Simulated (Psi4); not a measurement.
# Si2NH6Cl (SMILES N[SiH]([SiH3])Cl): HF/6-31G(d) (spherical functions)

Aim: the energy change on altering one bond length of Si2NH6Cl at HF/6-31G* (spherical functions), from 2 runs. 

Program for the calculation: Psi4 1.11.

## 1. Starting point

Si2NH6Cl: 10 atoms, total charge 0, spin state singlet. SMILES: `N[SiH]([SiH3])Cl`. The coordinates come from a PBE0-D4/def2-TZVP relaxation. This is one conformer, not always the lowest.

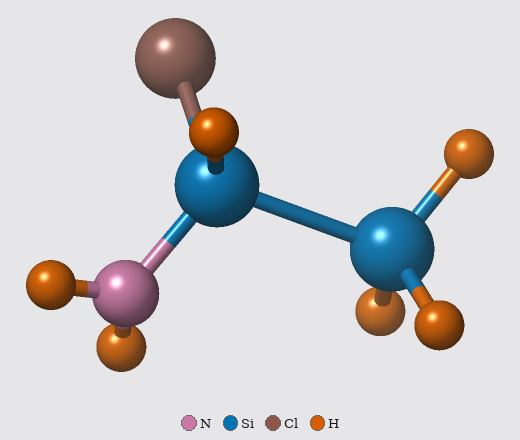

Viewed from a chosen angle; nitrogen pink, silicon blue, chlorine brown, hydrogen orange.

## 2. Energy and forces at HF/6-31G(d) (spherical functions)

The input, clh6nsi2.xyz:

```xyz
10
ClH6NSi2
N     -0.500400     1.640400    -0.476600
Si    -0.088700     0.024400    -0.834700
Si     0.678000    -1.030800     1.103600
Cl    -1.669600    -1.135800    -1.538400
H     -1.066800     1.857300     0.327900
H     -0.657600     2.302300    -1.220500
H      0.889100     0.060000    -1.948200
H      0.872200    -2.482600     0.855100
H     -0.336100    -0.853800     2.179500
H      1.962900    -0.432600     1.555400
```

The input, calc.py:

```python
import psi4

psi4.set_memory(2200000000)
psi4.set_num_threads(1)
psi4.core.set_output_file('psi4.out', False)

with open('clh6nsi2.xyz') as f:
    atoms = ''.join(f.readlines()[2:])
m = psi4.geometry('0 1\n' + atoms + 'symmetry c1\nno_reorient\nno_com')

options = {'puream': True, 'e_convergence': 1e-09, 'd_convergence': 1e-08, 'scf_type': 'pk'}
psi4.set_options(options)

E, wfn = psi4.gradient('scf/6-31G*', return_wfn=True)
print('gradient / Eh bohr^-1')
print(E.np.round(6))
print(f'energy = {wfn.energy():.10f} Eh')
```

Started as:

```
python calc.py
```

psi4.out:

```text
gradient() will perform analytic gradient computation.

   => Loading Basis Set <=

    Name: 6-31G*
    Role: ORBITAL
    Keyword: BASIS

         ---------------------------------------------------------
                                   SCF
                              RHF Reference
                        1 Threads,   2098 MiB Core
         ---------------------------------------------------------

  ==> Geometry <==

    Molecular point group: c1
    Full point group: C1

    Geometry (in Angstrom), charge = 0, multiplicity = 1:

       Center              X                  Y                   Z               Mass
    ------------   -----------------  -----------------  -----------------  -----------------
         N           -0.500400000000     1.640400000000    -0.476600000000    14.003074004430
         SI          -0.088700000000     0.024400000000    -0.834700000000    27.976926534650
         SI           0.678000000000    -1.030800000000     1.103600000000    27.976926534650
         CL          -1.669600000000    -1.135800000000    -1.538400000000    34.968852682000
         H           -1.066800000000     1.857300000000     0.327900000000     1.007825032230
         H           -0.657600000000     2.302300000000    -1.220500000000     1.007825032230
         H            0.889100000000     0.060000000000    -1.948200000000     1.007825032230
         H            0.872200000000    -2.482600000000     0.855100000000     1.007825032230
         H           -0.336100000000    -0.853800000000     2.179500000000     1.007825032230
         H            1.962900000000    -0.432600000000     1.555400000000     1.007825032230

  Running in c1 symmetry.

  Rotational constants: A =      0.11960  B =      0.06070  C =      0.04361 [cm^-1]
  Rotational constants: A =   3585.54168  B =   1819.88487  C =   1307.36563 [MHz]
  Nuclear repulsion =  274.285791659090762

  Charge       = 0
  Multiplicity = 1
  Electrons    = 58
  Nalpha       = 29
  Nbeta        = 29

  ==> Algorithm <==

  SCF Algorithm Type is PK.
  DIIS enabled.
  MOM disabled.
  Fractional occupation disabled.
  Guess Type is SAD.
  Energy threshold   = 1.00e-09
  Density threshold  = 1.00e-08
  Integral threshold = 1.00e-12

  ==> Primary Basis <==

  Basis Set: 6-31G*
    Blend: 6-31G*
    Number of shells: 42
    Number of basis functions: 80
    Number of Cartesian functions: 84
    Spherical Harmonics?: true
    Max angular momentum: 2

  ==> Integral Setup <==

  Using in-core PK algorithm.
   Calculation information:
      Number of atoms:                  10
      Number of AO shells:              42
      Number of primitives:            120
      Number of atomic orbitals:        84
      Number of basis functions:        80

      Integral cutoff                 1.00e-12
      Number of threads:                 1

  Performing in-core PK
  Using 10500840 doubles for integral storage.
  We computed 348351 shell quartets total.
  Whereas there are 408156 unique shell quartets.

  ==> DiskJK: Disk-Based J/K Matrices <==

    J tasked:                  Yes
    K tasked:                  Yes
    wK tasked:                  No
    Memory [MiB]:             1573
    Schwarz Cutoff:          1E-12

  Minimum eigenvalue in the overlap matrix is 5.7358493040E-03.
  Reciprocal condition number of the overlap matrix is 1.2725984772E-03.
    Using symmetric orthogonalization.

  ==> Pre-Iterations <==

  SCF Guess: Superposition of Atomic Densities via on-the-fly atomic UHF (no occupation information).

   -------------------------
    Irrep   Nso     Nmo
   -------------------------
     A         80      80
   -------------------------
    Total      80      80
   -------------------------

  ==> Iterations <==

                        Total Energy        Delta E     RMS |[F,P]|

   @RHF iter SAD: -1094.60949314415939   -1.09461e+03   0.00000e+00
   @RHF iter   1: -1095.22433930069315   -6.14846e-01   5.00745e-03 DIIS/ADIIS
   @RHF iter   2: -1095.30228338356756   -7.79441e-02   2.57835e-03 DIIS/ADIIS
   @RHF iter   3: -1095.32201341471637   -1.97300e-02   4.66372e-04 DIIS/ADIIS
   @RHF iter   4: -1095.32353184791737   -1.51843e-03   9.71669e-05 DIIS
   @RHF iter   5: -1095.32359962374812   -6.77758e-05   2.09718e-05 DIIS
   @RHF iter   6: -1095.32360377312102   -4.14937e-06   4.97129e-06 DIIS
   @RHF iter   7: -1095.32360401126584   -2.38145e-07   1.35956e-06 DIIS
   @RHF iter   8: -1095.32360402966992   -1.84041e-08   2.98711e-07 DIIS
   @RHF iter   9: -1095.32360403046164   -7.91715e-10   8.83410e-08 DIIS
   @RHF iter  10: -1095.32360403054554   -8.39009e-11   2.13072e-08 DIIS
   @RHF iter  11: -1095.32360403055100   -5.45697e-12   5.31812e-09 DIIS
  Energy and wave function converged.

  ==> Post-Iterations <==

    Orbital Energies [Eh]
    ---------------------

    Doubly Occupied:

       1A   -104.793218     2A    -68.807888     3A    -68.755730
       4A    -15.557971     5A    -10.535090     6A     -8.003107
       7A     -8.000767     8A     -8.000720     9A     -6.165344
      10A     -6.122917    11A     -4.271678    12A     -4.270711
      13A     -4.270265    14A     -4.228021    15A     -4.227949
      16A     -4.227696    17A     -1.158797    18A     -1.081252
      19A     -0.755556    20A     -0.693727    21A     -0.674505
      22A     -0.572697    23A     -0.527866    24A     -0.492536
      25A     -0.488082    26A     -0.479594    27A     -0.451883
      28A     -0.422523    29A     -0.396425

    Virtual:

      30A      0.121629    31A      0.139467    32A      0.153530
      33A      0.205828    34A      0.211435    35A      0.239146
      36A      0.260291    37A      0.270337    38A      0.291530
      39A      0.321423    40A      0.376640    41A      0.393047
      42A      0.401073    43A      0.425027    44A      0.428920
      45A      0.529556    46A      0.546049    47A      0.600030
      48A      0.673356    49A      0.685075    50A      0.729494
      51A      0.755718    52A      0.804762    53A      0.824779
      54A      0.864496    55A      0.881431    56A      0.894119
      57A      0.896171    58A      0.912451    59A      0.958490
      60A      1.070317    61A      1.080680    62A      1.156706
      63A      1.160071    64A      1.184237    65A      1.197892
      66A      1.219565    67A      1.251990    68A      1.260791
      69A      1.289752    70A      1.390493    71A      1.426440
      72A      1.442554    73A      1.465754    74A      1.523042
      75A      1.609498    76A      2.003073    77A      2.121445
      78A      2.464637    79A      2.685462    80A      2.756165

    Final Occupation by Irrep:
              A
    DOCC [    29 ]
    NA   [    29 ]
    NB   [    29 ]

  @RHF Final Energy: -1095.32360403055100

   => Energetics <=

    Nuclear Repulsion Energy =            274.2857916590907621
    One-Electron Energy =               -2062.3497592965122749
    Two-Electron Energy =                 692.7403636068705737
    Total Energy =                      -1095.3236040305509960

Computation Completed

Properties will be evaluated at   0.000000,   0.000000,   0.000000 [a0]

Properties computed using the SCF density matrix

 Multipole Moments:

 ------------------------------------------------------------------------------------
     Multipole            Electronic (a.u.)      Nuclear  (a.u.)        Total (a.u.)
 ------------------------------------------------------------------------------------

 L = 1.  Multiply by 2.5417464519 to convert [e a0] to [Debye]
 Dipole X            :         41.7525444          -41.5212514            0.2312930
 Dipole Y            :         41.4138659          -40.5625933            0.8512726
 Dipole Z            :         45.6075053          -45.3065618            0.3009435
 Magnitude           :                                                    0.9320561

 ------------------------------------------------------------------------------------

	total time  =          4 seconds =       0.07 minutes

         ------------------------------------------------------------
                                   SCF GRAD
         ------------------------------------------------------------

  ==> Geometry <==

    Molecular point group: c1
    Full point group: C1

    Geometry (in Angstrom), charge = 0, multiplicity = 1:

       Center              X                  Y                   Z               Mass
    ------------   -----------------  -----------------  -----------------  -----------------
         N           -0.500400000000     1.640400000000    -0.476600000000    14.003074004430
         SI          -0.088700000000     0.024400000000    -0.834700000000    27.976926534650
         SI           0.678000000000    -1.030800000000     1.103600000000    27.976926534650
         CL          -1.669600000000    -1.135800000000    -1.538400000000    34.968852682000
         H           -1.066800000000     1.857300000000     0.327900000000     1.007825032230
         H           -0.657600000000     2.302300000000    -1.220500000000     1.007825032230
         H            0.889100000000     0.060000000000    -1.948200000000     1.007825032230
         H            0.872200000000    -2.482600000000     0.855100000000     1.007825032230
         H           -0.336100000000    -0.853800000000     2.179500000000     1.007825032230
         H            1.962900000000    -0.432600000000     1.555400000000     1.007825032230

  Nuclear repulsion =  274.285791659090762

  ==> Basis Set <==

  Basis Set: 6-31G*
    Blend: 6-31G*
    Number of shells: 42
    Number of basis functions: 80
    Number of Cartesian functions: 84
    Spherical Harmonics?: true
    Max angular momentum: 2

  ==> DirectJKGrad: Integral-Direct SCF Gradients <==

    Gradient:                    1
    J tasked:                  Yes
    K tasked:                  Yes
    wK tasked:                  No
    Integrals threads:           1
    Schwarz Cutoff:          1E-12

  -Total Gradient:
     Atom            X                  Y                   Z
    ------   -----------------  -----------------  -----------------
       1        0.007797326480    -0.010158410093    -0.000578550297
       2       -0.009413229516     0.000764625806     0.003267274947
       3       -0.001802152365     0.003046642628    -0.004845394096
       4        0.004404616953     0.001865886591     0.002587814393
       5       -0.004456829279     0.000811698792     0.006887887394
       6       -0.000927490431     0.005000991113    -0.006602204800
       7        0.003705407106     0.000492246505    -0.003726795905
       8        0.000177158755    -0.003910313880    -0.000960867902
       9       -0.002939645556     0.000493004046     0.002646491750
      10        0.003454837842     0.001593628484     0.001324344502

	total time  =          6 seconds =       0.10 minutes
```

On the terminal:

```text
gradient / Eh bohr^-1
[[ 0.007797 -0.010158 -0.000579]
 [-0.009413  0.000765  0.003267]
 [-0.001802  0.003047 -0.004845]
 [ 0.004405  0.001866  0.002588]
 [-0.004457  0.000812  0.006888]
 [-0.000927  0.005001 -0.006602]
 [ 0.003705  0.000492 -0.003727]
 [ 0.000177 -0.00391  -0.000961]
 [-0.00294   0.000493  0.002646]
 [ 0.003455  0.001594  0.001324]]
energy = -1095.3236040306 Eh
```

Run time: 11 s. Hardware: 1 thread of Intel Xeon Platinum 8259CL at 2.50GHz (Skylake/Cascade Lake), shared host; peak memory 0.26 GiB.

(Part 1 of 2 ends here.)
